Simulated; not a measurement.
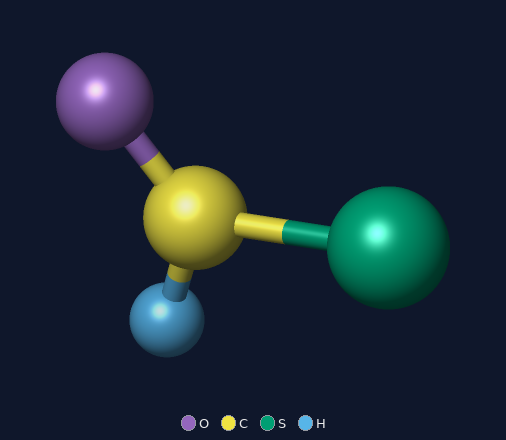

Charge 0, doublet. Computed geometry: PBE0-D4/def2-TZVP optimisation. No frequency run is at hand to confirm it as a minimum. Level of theory: UHF-CCSD(T), frozen core/def2-TZVPP.

Computed properties:

The species is CHOS.
- ⟨S²⟩ of the determinant: 0.765
- T1 diagnostic: 0.019

The CCSD(T)/def2-TZVPP run behind this (4 atoms in its input) needed 19 s of wall time on 2 threads of Arm Neoverse V1. The host was shared, so the time is rough. The program was a development build.
